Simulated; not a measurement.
# K on Ag(111): change of the work function

Wanted: Δφ(θ) for K/Ag(111), starting from the fcc site.

Calculated with an electronic-structure code; plane-wave DFT, PBE, built-in PAW.

## 1. Starting point

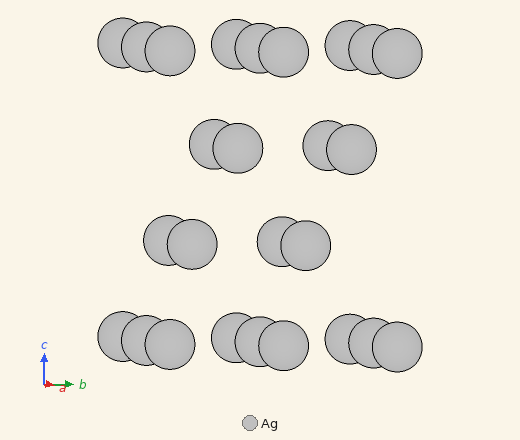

Start, viewed from the side, with the c axis up; silver light grey. 2×2×1 cells are drawn. Some periodic images of atoms are drawn too.

The cell holds 4 atoms: 4 Ag. Cell: a = 2.892 Å, b = 2.892 Å, c = 25.084 Å, α = 90.0°, β = 90.0°, γ = 60.0°. Vacuum lies along c.

## 2. The clean slab

The bare slab comes first, as the zero from which every change is counted. The two lowest layers are held at bulk places and the upper ones relax. The dipole correction removes the false field that a one-sided slab makes across the periodic vacuum, so each face gets a flat vacuum level of its own.

The input, input.yaml:

```yaml
crystal:
  lattice:
    - [2.8920667351, 0.0, 0.0]
    - [1.4460333675, 2.504603262, 0.0]
    - [0.0, 0.0, 25.084087803]
  atoms:
    - { symbol: Ag, position: [0.0, 0.0, 0.3587931947] }
    - { symbol: Ag, position: [0.3333333333, 0.3333333333, 0.4529310649] }
    - { symbol: Ag, position: [0.6666666667, 0.6666666667, 0.5470689351] }
    - { symbol: Ag, position: [0.0, 0.0, 0.6412068053] }
kpoints:
  mp_grid: { grid: [12, 12, 1] }
hamiltonian:
  xc: pbe
scf:
  occupations: { method: fermi_dirac, width: 0.1 }
  convergence: { dr2_threshold: 1.0e-08 }
efield:
  axis: 3
  dipole_correction: true
  ramp_position: 0.97
  ramp_width: 0.06
relax:
  f_tol: 0.02
  max_steps: 60
  constraints: [{ sites: [0, 1] }]
output:
  write_potential: true
  write_density: true
  volumetric_format: npy
```

The run is started by

```
$ dft run input.yaml --threads 4 --pin off --max-ram 16384MiB --backend cpu --events-out ev --progress --plain --runs-dir out
```

Numbers of over 12 decimals in the logs are rounded to 6 here.

Output:

```text
Engine: dft, aarch64-unknown-linux-gnu
Pseudopotentials: kind: paw
Pseudopotential: Ag, paw, valence charge 19, recommended cutoff 420 eV (normal), Ag.paw
Functional definition: PBE
  parameter kappa = 0.804
  parameter beta = 0.066725
  exchange = pbe_x(kappa = kappa, mu = beta*pi^2/3)
  correlation = pbe_c(beta = beta)
Crystal: 4 atoms, lattice volume = 181.696 Å³
Basis set: ecut = 420 eV, 3551 PW (Γ), exchange–correlation on 40×40×360 points (8 copies of the dense FFT grid, shifted against one another)
Bands: 46, of which v1, the nominal top of the filled ones, is band 38 counted from 1 (37 counted from 0)
Symmetry: 6 space group operations
k-points: 19 of 144 (time reversal used)
Non-local potential: Ag, projectors of the file, l = 0: 3, l = 1: 2, l = 2: 2, l = 3: 1
PAW form: soft (Blöchl's): semilocal exchange-correlation on the pseudo side does not see the compensation charge
PAW one-centre angular grid: Ag, 590 points (default); XC on 64 Gauss nodes
Initial density: superposition of atomic densities (neutral atoms: chi_scale 0, normalization atom), corrected by the library's trained network
Initial wavefunctions: pseudopotential atomic-orbital guess
Functional: x = pbe(κ = 0.804, μ = 0.219515), c = pbe(β = 0.066725)
SCF iter   1: F=—  HF=-30361.536039 eV  |F-HF|=—  |Δ(HF+E_count)|=         —  Δρ=1.43e-3  dr2=2.13e-2  ethr=1.77e-3  p=0.000 e·Å  D=4.57e-14 V/Å  ΔV_dip=-0.00 eV  dr2_dipole=1.51e-9  V_vac-E_F(+/−)=4.39/4.39 eV  ⟨swp⟩=7.4  Hψ=3672  notcnv=0  defer=12
efield: sawtooth ramp at fractional position 0.9700 (set: `efield.ramp_position`, or a place that a band, a saddle search or an elastic batch's reference lends), width 0.0600; the density the first Hamiltonian is built on has a dipole p = 0.000 e·Å; the dipole correction subtracts the counter field D = 4.57e-14 V/Å, which shifts the + side's vacuum level by -0.00 eV against the − side's; the planar-averaged density in the ramp window peaks in size at 3.3e-6 e/Å³
preconditioner: auto → LDOS  [metal: Δε(μ)=0.132 eV  Ē_g=9.346 eV  σ=0.100 eV  W_gap=0.32  n_scr=18 (ndim 8)  ℏωp=18.3 eV  f_vac=0.583  D(μ)=0.82/eV (n_scr^D=6)  β→1.0]
SCF iter   2: F=—  HF=-30361.540494 eV  |F-HF|=—  |Δ(HF+E_count)|=   4.46e-3  Δρ=1.71e-3  dr2=1.09e-2  ethr=2.80e-5  p=-0.000 e·Å  D=-9.70e-6 V/Å  ΔV_dip=0.00 eV  dr2_dipole=2.60e-10  V_vac-E_F(+/−)=4.43/4.43 eV  ⟨swp⟩=2.2  Hψ=1740  notcnv=0  defer=25
SCF iter   3: F=—  HF=-30361.538916 eV  |F-HF|=—  |Δ(HF+E_count)|=   1.58e-3  Δρ=5.15e-4  dr2=3.95e-4  ethr=1.43e-5  p=-0.000 e·Å  D=-2.40e-6 V/Å  ΔV_dip=0.00 eV  dr2_dipole=6.36e-10  V_vac-E_F(+/−)=4.45/4.45 eV  ⟨swp⟩=2.0  Hψ=1312  notcnv=0  defer=25
SCF iter   4: F=—  HF=-30361.538833 eV  |F-HF|=—  |Δ(HF+E_count)|=   8.26e-5  Δρ=7.08e-5  dr2=1.22e-5  ethr=5.20e-7  p=-0.000 e·Å  D=-1.66e-6 V/Å  ΔV_dip=0.00 eV  dr2_dipole=2.09e-10  V_vac-E_F(+/−)=4.45/4.45 eV  ⟨swp⟩=3.2  Hψ=1672  notcnv=0  defer=25
SCF iter   5: F=—  HF=-30361.538818 eV  |F-HF|=—  |Δ(HF+E_count)|=   1.50e-5  Δρ=2.65e-5  dr2=1.77e-6  ethr=1.60e-8  p=-0.000 e·Å  D=-4.26e-8 V/Å  ΔV_dip=0.00 eV  dr2_dipole=2.43e-12  V_vac-E_F(+/−)=4.45/4.45 eV  ⟨swp⟩=2.6  Hψ=1527  notcnv=0  defer=25
SCF iter   6: F=—  HF=-30361.538866 eV  |F-HF|=—  |Δ(HF+E_count)|=   4.84e-5  Δρ=9.20e-6  dr2=1.40e-7  ethr=2.33e-9  p=0.000 e·Å  D=9.11e-8 V/Å  ΔV_dip=-0.00 eV  dr2_dipole=3.10e-13  V_vac-E_F(+/−)=4.46/4.46 eV  ⟨swp⟩=2.1  Hψ=1220  notcnv=0  defer=25
SCF iter   7: F=—  HF=-30361.538866 eV  |F-HF|=—  |Δ(HF+E_count)|=   3.56e-8  Δρ=3.14e-6  dr2=2.09e-8  ethr=1.84e-10  p=0.000 e·Å  D=3.63e-8 V/Å  ΔV_dip=-0.00 eV  dr2_dipole=4.86e-13  V_vac-E_F(+/−)=4.46/4.46 eV  ⟨swp⟩=2.4  Hψ=1593  notcnv=0  defer=25
SCF iter   8: F=-30361.538866 eV  HF=-30361.538866 eV  |F-HF|=2.70e-9  |Δ(HF+E_count)|=   5.37e-9  Δρ=6.78e-7  dr2=5.63e-10  ethr=1.32e-11  p=-0.000 e·Å  D=-3.59e-9 V/Å  ΔV_dip=0.00 eV  dr2_dipole=3.26e-14  V_vac-E_F(+/−)=4.46/4.46 eV  ⟨swp⟩=8.7  Hψ=5215  notcnv=0
SCF 1 converged in 8 iterations: F = -30361.538866 eV  dr2 = 5.63e-10
  greatest PAW one-centre occupation: 1.000 electrons in one spin orbital (limit 2), on the Ag atom at site 1 (counted from 0), in its partial waves of l = 0
relax step   1: F+E_penalty+E_count = -30361.53886649 eV  Δ(F+E_penalty+E_count) = +0.000e0 eV  max|allowed force component| = 1.394e-1 eV/Å  Δτ_max = 0.0000 Å  (8 SCF iters, accepted)
Initial density: handed on by an earlier stage of this run
Initial wavefunctions: those handed on with the density
iter 1 solved again at ethr=1.65e-5 eV; its pass at ethr=3.10e-3 eV (dr2=1.25e-2 eV) is discarded
SCF iter   1: F=—  HF=-30361.545693 eV  |F-HF|=—  |Δ(HF+E_count)|=         —  Δρ=2.56e-3  dr2=1.12e-2  ethr=1.65e-5  p=-0.000 e·Å  D=-2.39e-8 V/Å  ΔV_dip=0.00 eV  dr2_dipole=8.08e-5  V_vac-E_F(+/−)=4.45/4.45 eV  ⟨swp⟩=2.0  Hψ=3443  notcnv=0  defer=33
efield: sawtooth ramp at fractional position 0.9700 (set: `efield.ramp_position`, or a place that a band, a saddle search or an elastic batch's reference lends), width 0.0600; the density the first Hamiltonian is built on has a dipole p = -0.000 e·Å; the dipole correction subtracts the counter field D = -2.39e-8 V/Å, which shifts the + side's vacuum level by +0.00 eV against the − side's; the planar-averaged density in the ramp window peaks in size at 6.5e-7 e/Å³
preconditioner: auto → LDOS  [metal: Δε(μ)=0.209 eV  Ē_g=9.267 eV  σ=0.100 eV  W_gap=0.48  n_scr=18 (ndim 8)  ℏωp=18.3 eV  f_vac=0.579  D(μ)=0.92/eV (n_scr^D=6)  β→1.0]
SCF iter   2: F=—  HF=-30361.545710 eV  |F-HF|=—  |Δ(HF+E_count)|=   1.70e-5  Δρ=2.20e-3  dr2=1.62e-2  ethr=1.47e-5  p=0.001 e·Å  D=1.26e-3 V/Å  ΔV_dip=-0.03 eV  dr2_dipole=1.53e-3  V_vac-E_F(+/−)=4.40/4.43 eV  ⟨swp⟩=2.1  Hψ=1485  notcnv=0  defer=33
SCF iter   3: F=—  HF=-30361.542220 eV  |F-HF|=—  |Δ(HF+E_count)|=   3.49e-3  Δρ=4.16e-4  dr2=3.20e-4  ethr=1.47e-5  p=-0.002 e·Å  D=-1.87e-3 V/Å  ΔV_dip=0.05 eV  dr2_dipole=4.02e-5  V_vac-E_F(+/−)=4.49/4.44 eV  ⟨swp⟩=2.0  Hψ=1399  notcnv=0  defer=33
SCF iter   4: F=—  HF=-30361.542196 eV  |F-HF|=—  |Δ(HF+E_count)|=   2.40e-5  Δρ=2.30e-4  dr2=1.11e-4  ethr=4.21e-7  p=-0.001 e·Å  D=-1.01e-3 V/Å  ΔV_dip=0.03 eV  dr2_dipole=2.24e-7  V_vac-E_F(+/−)=4.47/4.44 eV  ⟨swp⟩=2.2  Hψ=1528  notcnv=0  defer=33
SCF iter   5: F=—  HF=-30361.542168 eV  |F-HF|=—  |Δ(HF+E_count)|=   2.84e-5  Δρ=3.25e-5  dr2=3.43e-6  ethr=1.46e-7  p=-0.001 e·Å  D=-1.14e-3 V/Å  ΔV_dip=0.03 eV  dr2_dipole=7.57e-7  V_vac-E_F(+/−)=4.47/4.44 eV  ⟨swp⟩=2.0  Hψ=1327  notcnv=0  defer=33
SCF iter   6: F=—  HF=-30361.542212 eV  |F-HF|=—  |Δ(HF+E_count)|=   4.44e-5  Δρ=1.26e-5  dr2=3.00e-7  ethr=4.51e-9  p=-0.001 e·Å  D=-1.17e-3 V/Å  ΔV_dip=0.03 eV  dr2_dipole=8.95e-9  V_vac-E_F(+/−)=4.47/4.44 eV  ⟨swp⟩=2.0  Hψ=1297  notcnv=0  defer=33
SCF iter   7: F=—  HF=-30361.542212 eV  |F-HF|=—  |Δ(HF+E_count)|=   9.42e-8  Δρ=3.85e-6  dr2=3.53e-8  ethr=3.94e-10  p=-0.001 e·Å  D=-1.17e-3 V/Å  ΔV_dip=0.03 eV  dr2_dipole=3.57e-12  V_vac-E_F(+/−)=4.47/4.44 eV  ⟨swp⟩=2.0  Hψ=1501  notcnv=0  defer=33
SCF iter   8: F=-30361.542212 eV  HF=-30361.542212 eV  |F-HF|=3.05e-9  |Δ(HF+E_count)|=   2.53e-8  Δρ=8.96e-7  dr2=1.20e-9  ethr=1.32e-11  p=-0.001 e·Å  D=-1.16e-3 V/Å  ΔV_dip=0.03 eV  dr2_dipole=2.29e-11  V_vac-E_F(+/−)=4.47/4.44 eV  ⟨swp⟩=9.0  Hψ=5321  notcnv=0
SCF 2 converged in 8 iterations: F = -30361.542212 eV  dr2 = 1.20e-9
relax step   2: F+E_penalty+E_count = -30361.54221216 eV  Δ(F+E_penalty+E_count) = -3.346e-3 eV  max|allowed force component| = 5.879e-2 eV/Å  Δτ_max = 0.1208 Å  (8 SCF iters, accepted)
SCF iter   1: F=—  HF=-30361.543977 eV  |F-HF|=—  |Δ(HF+E_count)|=         —  Δρ=9.71e-4  dr2=1.77e-3  ethr=2.01e-5  p=-0.001 e·Å  D=-1.16e-3 V/Å  ΔV_dip=0.03 eV  dr2_dipole=5.25e-5  V_vac-E_F(+/−)=4.48/4.45 eV  ⟨swp⟩=3.8  Hψ=2048  notcnv=0  defer=33
efield: sawtooth ramp at fractional position 0.9700 (set: `efield.ramp_position`, or a place that a band, a saddle search or an elastic batch's reference lends), width 0.0600; the density the first Hamiltonian is built on has a dipole p = -0.001 e·Å; the dipole correction subtracts the counter field D = -1.16e-3 V/Å, which shifts the + side's vacuum level by +0.03 eV against the − side's; the planar-averaged density in the ramp window peaks in size at 7.8e-7 e/Å³
preconditioner: auto → LDOS  [metal: Δε(μ)=0.206 eV  Ē_g=9.288 eV  σ=0.100 eV  W_gap=0.47  n_scr=18 (ndim 8)  ℏωp=18.3 eV  f_vac=0.581  D(μ)=0.89/eV (n_scr^D=6)  β→1.0]
SCF iter   2: F=—  HF=-30361.544031 eV  |F-HF|=—  |Δ(HF+E_count)|=   5.33e-5  Δρ=9.28e-4  dr2=2.53e-3  ethr=2.33e-6  p=-0.002 e·Å  D=-1.70e-3 V/Å  ΔV_dip=0.04 eV  dr2_dipole=3.84e-5  V_vac-E_F(+/−)=4.50/4.46 eV  ⟨swp⟩=2.7  Hψ=1897  notcnv=0  defer=33
SCF iter   3: F=—  HF=-30361.543457 eV  |F-HF|=—  |Δ(HF+E_count)|=   5.73e-4  Δρ=1.90e-4  dr2=6.10e-5  ethr=2.33e-6  p=-0.001 e·Å  D=-6.14e-4 V/Å  ΔV_dip=0.02 eV  dr2_dipole=4.87e-6  V_vac-E_F(+/−)=4.47/4.45 eV  ⟨swp⟩=2.0  Hψ=1396  notcnv=0  defer=33
SCF iter   4: F=—  HF=-30361.543444 eV  |F-HF|=—  |Δ(HF+E_count)|=   1.35e-5  Δρ=8.92e-5  dr2=1.40e-5  ethr=8.03e-8  p=-0.001 e·Å  D=-8.67e-4 V/Å  ΔV_dip=0.02 eV  dr2_dipole=8.57e-9  V_vac-E_F(+/−)=4.47/4.45 eV  ⟨swp⟩=2.5  Hψ=1546  notcnv=0  defer=33
SCF iter   5: F=—  HF=-30361.543441 eV  |F-HF|=—  |Δ(HF+E_count)|=   2.96e-6  Δρ=1.46e-5  dr2=9.74e-7  ethr=1.84e-8  p=-0.001 e·Å  D=-8.27e-4 V/Å  ΔV_dip=0.02 eV  dr2_dipole=2.55e-7  V_vac-E_F(+/−)=4.47/4.45 eV  ⟨swp⟩=2.0  Hψ=1332  notcnv=0  defer=33
SCF iter   6: F=—  HF=-30361.543462 eV  |F-HF|=—  |Δ(HF+E_count)|=   2.13e-5  Δρ=4.76e-6  dr2=6.36e-8  ethr=1.28e-9  p=-0.001 e·Å  D=-8.00e-4 V/Å  ΔV_dip=0.02 eV  dr2_dipole=9.83e-9  V_vac-E_F(+/−)=4.47/4.45 eV  ⟨swp⟩=2.0  Hψ=1200  notcnv=0  defer=33
SCF iter   7: F=—  HF=-30361.543462 eV  |F-HF|=—  |Δ(HF+E_count)|=   2.79e-8  Δρ=1.89e-6  dr2=1.05e-8  ethr=1.32e-11  p=-0.001 e·Å  D=-7.97e-4 V/Å  ΔV_dip=0.02 eV  dr2_dipole=1.56e-11  V_vac-E_F(+/−)=4.47/4.45 eV  ⟨swp⟩=9.1  Hψ=5612  notcnv=0
SCF iter   8: F=-30361.543462 eV  HF=-30361.543462 eV  |F-HF|=1.14e-9  |Δ(HF+E_count)|=   4.16e-9  Δρ=4.66e-7  dr2=2.72e-10  ethr=1.32e-11  p=-0.001 e·Å  D=-7.96e-4 V/Å  ΔV_dip=0.02 eV  dr2_dipole=1.28e-13  V_vac-E_F(+/−)=4.47/4.45 eV  ⟨swp⟩=8.2  Hψ=5047  notcnv=0
SCF 3 converged in 8 iterations: F = -30361.543462 eV  dr2 = 2.72e-10
relax step   3: F+E_penalty+E_count = -30361.54346218 eV  Δ(F+E_penalty+E_count) = -1.250e-3 eV  max|allowed force component| = 3.526e-3 eV/Å  Δτ_max = 0.0437 Å  (8 SCF iters, accepted)
NSCF: frozen V_eff on 19 k-points
the band table was solved once a step of the walk had ended and its energy, with any forces and stress, was formed, with the checks that follow a solve (4634 applications of the Hamiltonian). They found nothing against the state; the energy, forces and stress were not computed again (output.eigenvalues in the input reference)
SCF converged after 8 iterations
Free energy (F): -30361.543462 eV
Harris-Foulkes:  -30361.543462 eV  (|F-HF|=1.14e-9)
Internal energy: -30361.511446 eV  (E = F + TS)
E sigma→0 (E₀):  -30361.527454 eV
Entropy (-TS):   -0.032016 eV (-8.004 meV/atom)
Fermi energy:    3.774940 eV
Dipole field:    D = -0.000797 V/Å  (p = -0.000800 e·Å, saw-weighted, corrected)
Work function:   Φ+ = 4.4694 eV   Φ− = 4.4494 eV
Levels:          The Fermi level and band energies are counted from a zero that moves with the ramp; work functions are not
--- Per-component energies (eV) ---
  E_band       = -1960.547772
  E_kinetic    = 2109.099074
  E_local      = -128020.276721  (includes V_loc(G=0)·N_el)
  E_nonlocal   = 320.756909
  E_hartree    = 63107.808712
  E_xc         = -738.272181
  E_vxc        = -937.843934  (∫ρ·V_xc dr)
  E_paw        = -15609.056264  (= ΣΔE_a)
  E_vpaw       = -1647.903651  (= ΣTr[D̂ρ^β])
  E_aug_tail   = 0.001306  (compensation charges beyond the density's cutoff)
  E_efield     = 0.000000  (sawtooth field / dipole correction)
  E_vefield    = 0.001582  (∫n·V_field dr)
  E_ewald      = 48468.427718
  E_smearing   = -0.032016  (= −TS)
  E_closure    = -0.000000  (closes the sum)
  Σ components = -30361.543462   (vs F -30361.543462, Δ=0.00e0)
--- Forces (eV/Å), atoms counted from 1 ---
  atom   1  Ag    -0.00000000     0.00000000    -0.13252267
  atom   2  Ag     0.00000000    -0.00000000     0.12981901
  atom   3  Ag    -0.00000000    -0.00000000     0.00352623
  atom   4  Ag    -0.00000000     0.00000000    -0.00082127
  max |Σ_I F_I| component: 1.31e-6 eV/Å
--- Band table (eV; the first three rows and the last of 19) ---
  k-point 0: bands = [... 34 lower, 0.3804, 0.4880, 0.4880, 0.7234, 0.7234, 2.7357, 3.9494, 7.7601, ... 4 higher]
  k-point 1: bands = [... 34 lower, 0.3192, 0.4035, 0.4876, 0.7293, 1.0045, 3.0032, 4.3438, 7.8970, ... 4 higher]
  k-point 2: bands = [... 34 lower, 0.1786, 0.4121, 0.4831, 0.7430, 1.5725, 3.6517, 5.3129, 8.3086, ... 4 higher]
  k-point 18: bands = [... 34 lower, 0.6631, 0.6714, 7.1502, 7.3285, 7.3357, 8.0731, 8.0825, 8.4313, ... 4 higher]
--- Relaxed structure (3 steps of the walk, 3 accepted, 0 SCFs on fresh bases) ---
  F+E_penalty+E_count = -30361.54346218 eV   max|allowed force component| = 3.526e-3 eV/Å
  atoms:
    - { symbol: Ag, position: [0.0, 0.0, 0.3587931947] }
    - { symbol: Ag, position: [0.333333, 0.333333, 0.452931] }
    - { symbol: Ag, position: [0.666667, 0.666667, 0.548158] }
    - { symbol: Ag, position: [2.5445411143007138e-18, -1.1400014308197316e-18, 0.644283] }
```

Wall time 12 s (4 threads of Arm Neoverse V1, shared host); peak memory 0.51 GiB.

The steps of the relaxation:

| step | energy less that of the first step (eV) | largest force component (eV/Å) |
| --- | --- | --- |
| 1 | 0.0000 | 0.1394 |
| 2 | -0.0033 | 0.0588 |
| 3 | -0.0046 | 0.0035 |

The run keeps the 6 symmetry operations that it works with, so distortions that break them were not tested.

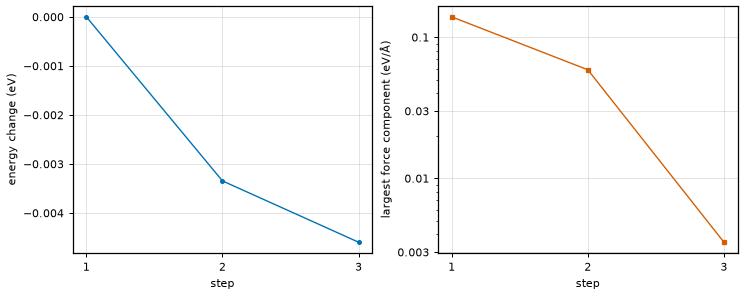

Energy and largest force along the relaxation.

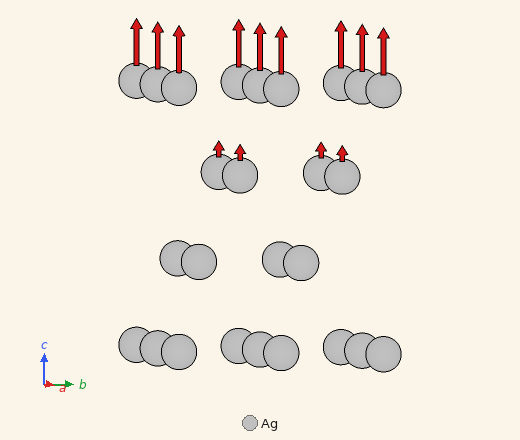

Displacements in the relaxation, exaggerated; the longest in the cell stands for 0.08 Å. 2×2×1 cells are drawn. Some periodic images of atoms are drawn too.

The atoms that moved most (Å):

| atom | dx | dy | dz | length |
| --- | --- | --- | --- | --- |
| Ag4 | 0.000 | 0.000 | 0.077 | 0.077 |
| Ag3 | 0.000 | 0.000 | 0.027 | 0.027 |

Numbers from this step:

| Quantity | Value |
| --- | --- |
| energy at zero smearing | -30361.5275 eV |
| work function, upper face | 4.469 eV |
| dipole along the normal | -8.00e-4 e·Å |

Running mean over 2.361 Å of the planar mean; the ramp of the sawtooth is left out. Table of electron's electrostatic potential energy less the Fermi level by z:

| z (Å) | electron's electrostatic potential energy less the Fermi level (eV) |
| --- | --- |
| 4 | 4.45 |
| 6 | 4.38 |
| 8 | -2.25 |
| 10 | -6.03 |
| 12 | -5.92 |
| 14 | -5.97 |
| 16 | -5.86 |
| 18 | 2.97 |
| 20 | 4.46 |
| 22 | 4.47 |

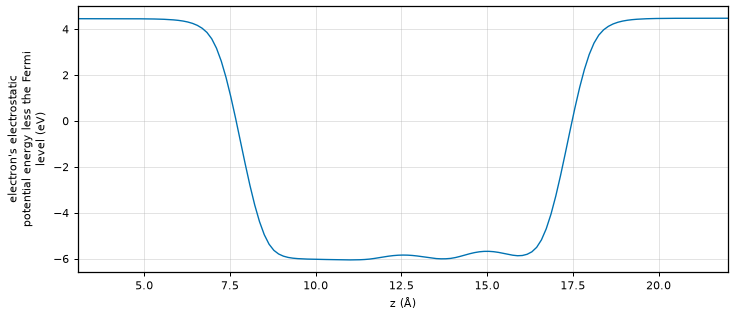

Electron's electrostatic potential energy less the Fermi level against z.

The relaxation took 3 steps and lowered the energy by 0.0046 eV; the largest force on the free atoms ends at 0.0035 eV/Å.

The work function of the upper face is 4.47 eV.

[end of part 1 of 3]

[Logs are printed without paths, hosts, clocks, repeated set-up lines and the standing remarks that a program may print on its own settings, such as how far it seeks lower states.]

[Hosts, paths, dates, database ids (printed as entryN), source tags and the programs' standing remarks are cut or masked in the printed files.]

[Maps of the electrostatic potential energy from the program leave out the sawtooth potential of an applied field or a dipole correction, so their vacuum need not be flat; planar profiles and work functions include it.]
